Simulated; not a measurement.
GaBiH₂ (slab)

Input

```
crystal:
  lattice:
    - [4.5372803709, 0.0, 0.0]
    - [-2.2686401855, 3.9294000653, 0.0]
    - [0.0, 0.0, 25.8582414337]
  atoms:
    - { symbol: Ga, position: [0.3333333333, 0.6666666667, 0.274061895] }
    - { symbol: Bi, position: [0.6666666667, 0.3333333333, 0.2433066638] }
    - { symbol: H, position: [0.3333333333, 0.6666666667, 0.3349080459] }
    - { symbol: H, position: [0.6666666667, 0.3333333333, 0.1740257554] }
    - { symbol: Ga, position: [0.6666666667, 0.8333333333, 0.4916203918] }
    - { symbol: Bi, position: [0.3333333333, 1.1666666667, 0.4599188925] }
    - { symbol: H, position: [0.6666666667, 0.8333333333, 0.5523980983] }
    - { symbol: H, position: [0.3333333333, 1.1666666667, 0.3907249194] }
basis:
  ecutwfc: 420
kpoints:
  mp_grid: { grid: [6, 6, 1] }
hamiltonian:
  xc: pbe
  dispersion: d3bj
scf:
  occupations: { method: gaussian, width: 0.05 }
output:
  forces: true
  eigenvalues: true
  write_density: true
  write_potential: true
  elf: true
  volumetric_format: npy
relax:
  adjacent_minimum: "off"
  f_tol: 0.003
  max_steps: 20
  constraints: [{ site: 3 }, { sites: [0, 1, 2, 4, 5, 6, 7], fix: xy }]
efield:
  axis: 3
  dipole_correction: true
  ramp_width: 0.04
```

Command:

```sh
dft run input.yaml --threads 1 --pin off --max-ram 3072MiB --backend cpu --events-out ev --progress --plain --runs-dir out
```

The fields are those of the relaxed geometry.

The calculation used DFT PBE+D3(BJ), scalar-relativistic, plane waves, PAW.

In a PAW calculation such maps are meaningful between the atoms, not at the nuclei.

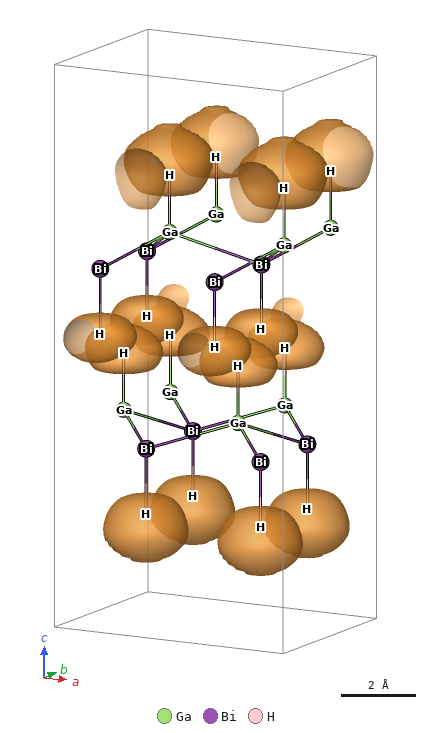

Figure 1. Isosurface of the electron localisation function at 0.75 (orange), seen slightly off an axis. Core shells and regions of very low density are left out. Sticks mark near contacts.

Question: What do the ELF domains correspond to?

Answer: The surface consists of four regions around hydrogen nuclei, counted in one cell of 8 atoms. Counts are for one cell; the picture repeats the cell along the surface. Along the contacts the grid gives the following. Ga–H (1.57 Å): the ELF climbs to about 1 towards the hydrogen. Bi–H (1.79 Å): the ELF climbs to about 1 towards the hydrogen.

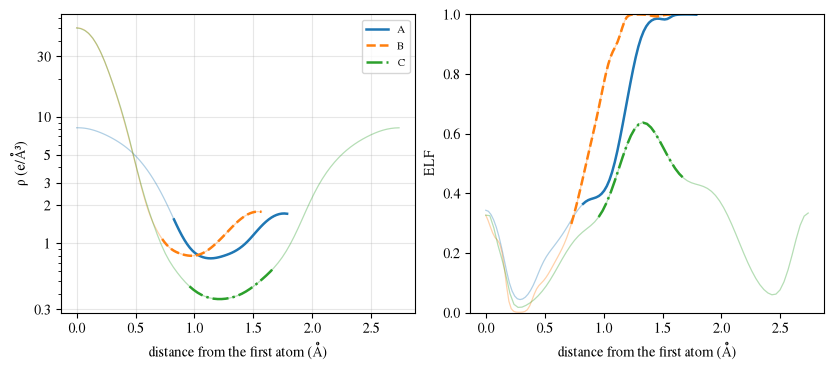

Figure 2. Valence pseudo-density and ELF along straight lines between neighbouring atoms. Thin, pale parts lie inside the atomic spheres.

Question: Which curve belongs to which contact (Bi–H, Ga–Bi and Ga–H)? The first atom named is at distance zero.

Answer: Curve A: Bi–H (1.79 Å): the density is about 1.2 e/Å³ at the midpoint; the ELF climbs to about 1 towards the hydrogen. Curve B: Ga–H (1.57 Å): ρ is about 0.93 e/Å³ halfway; the ELF climbs to about 1 towards the hydrogen. Curve C: Ga–Bi (2.74 Å): the density is about 0.39 e/Å³ at the midpoint; the ELF peaks at about 0.65 between the atoms.

The PBE+D3(BJ) relaxation behind this (8 atoms in its input) needed 5.8 min of wall time on one thread of Arm Neoverse N1, with a peak memory of 0.62 GiB. The host was shared, and the program was a development build.
